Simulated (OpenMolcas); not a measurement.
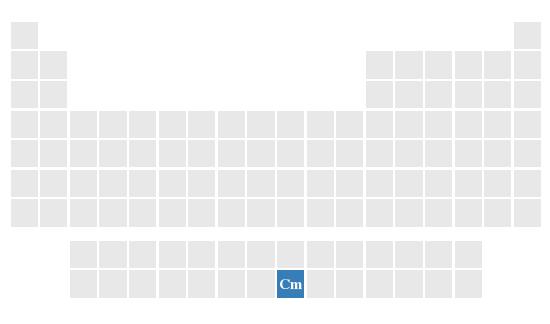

**Figure 1.** The place of curium in the periodic table.

## Multiconfigurational calculation, with input and output: Cm⁶⁺

- system: Cm⁶⁺.
- method: state-averaged MS-CASPT2, IPEA shift 0.25, imaginary shift 0.1 hartree, semicore shells correlated, active space 4 electrons in the shell 5f, basis ANO-RCC-VDZP, X2C scalar Hamiltonian, spin-orbit coupling by RASSI with atomic mean-field integrals (OpenMolcas)

## Input file
```
&GATEWAY
Coord
1

Cm 0.0 0.0 0.0
Basis=ANO-RCC-VDZP
Group=XYZ
NoMove
AngMom=0.0 0.0 0.0
AMFI
RX2C
&SEWARD
&RASSCF
FileOrb=start.orb
Symmetry=1
Spin=5
nActEl=4 0 0
Inactive=21 22
Ras2=0 7
CIRoot=35 35 1
SDav=35
CIMx=300
Iter=120 100
PrWF=0.3
OrbListing=Nothing
MaxOrb=0
Atom
>>> COPY $Project.JobIph JOB001
&RASSCF
FileOrb=start.orb
Symmetry=1
Spin=3
nActEl=4 0 0
Inactive=21 22
Ras2=0 7
CIRoot=210 210 1
SDav=210
CIMx=300
Iter=120 100
PrWF=0.3
OrbListing=Nothing
MaxOrb=0
Atom
>>> COPY $Project.JobIph JOB002
&RASSCF
FileOrb=start.orb
Symmetry=1
Spin=1
nActEl=4 0 0
Inactive=21 22
Ras2=0 7
CIRoot=196 196 1
SDav=196
CIMx=300
Iter=120 100
PrWF=0.3
OrbListing=Nothing
MaxOrb=0
Atom
>>> COPY $Project.JobIph JOB003
&RASSI
NrOfJobIphs=2 30 26
1 2 3 4 5 6 7 8 9 10 11 12 13 14 15 16 17 18 19 20 21 22 23 24 25 26 27
28 29 30
1 2 3 4 5 6 7 8 9 10 11 12 13 14 15 16 17 18 19 20 21 22 23 24 25 26
IphNames
JOB001
JOB002
EJob
SpinOrbit
DIPRint=1.0
SOCoupling=1000.0
Subsets=2
MEES
Property=10
'ANGMOM' 1 'ANGMOM' 2 'ANGMOM' 3 'MLTPL  1' 1 'MLTPL  1' 2 'MLTPL  1' 3
'AMFI' 1 'AMFI' 2 'AMFI' 3 'MLTPL  2' 6
SOProperty=3
'ANGMOM' 1 'ANGMOM' 2 'ANGMOM' 3
>>> COPY JOB001 $Project.JobIph
&CASPT2
Multistate=30 1 2 3 4 5 6 7 8 9 10 11 12 13 14 15 16 17 18 19 20 21 22
23 24 25 26 27 28 29 30
Frozen=20 19
IPEA=0.25
Imaginary=0.1
MaxIter=60
WThr=0.0 0.3 0.05
PrWF=0.5
NoMix
Deleted=18 18
```

The file start.orb holds starting orbitals from an earlier step.

Hardware: 1 CPU thread, shared host.

Launched with:
```bash
OMP_NUM_THREADS=1 MOLCAS_MEM=2252 MOLCAS_PROJECT=a pymolcas a.inp > a.log  # once for each step of the input, in one work folder
```

## Output (extracts)
```
|
   -----------------------------------------------------------------------------------------
++ ---------   Input file   ---------
>>> COPY JOB001 $Project.JobIph
&CASPT2
Multistate=30 1 2 3 4 5 6 7 8 9 10 11 12 13 14 15 16 17 18 19 20 21 22
23 24 25 26 27 28 29 30
Frozen=20 19
IPEA=0.25
Imaginary=0.1
MaxIter=60
WThr=0.0 0.3 0.05
PrWF=0.5
NoMix
Deleted=18 18
-- ----------------------------------
>>> COPY JOB001 a.JobIph
*** symbolic link created: INPORB -> a.RasOrb
--- Start Module: caspt2 at  ---
()()()()()()()()()()()()()()()()()()()()()()()()()()()()()()()()()()()()()()()()()()()()()()()()()()
                                              &CASPT2
                                   only a single process is used
                       available to each process: 2.3 GB of memory, 1 thread
()()()()()()()()()()()()()()()()()()()()()()()()()()()()()()()()()()()()()()()()()()()()()()()()()()
 ###    WARNING: User changed nr of frozen orbitals.                         ###
 ###    ERROR: Too many deleted orbitals!                                    ###
--- Stop Module: caspt2 at  /rc=_RC_INPUT_ERROR_ ---
.####################.
.# User input error #.
.####################.
```

## What the run reported

```
quantity                   value
 outcome  refused by the program
```

## What went wrong

One thing in this input was made wrong on purpose: most virtuals deleted. The program refused the input; the driver noted: CASPT2 spin 5: _RC_INPUT_ERROR_.

Run time: the OpenMolcas run behind this lasted 0.21 s of wall time on one thread (processor not recorded).
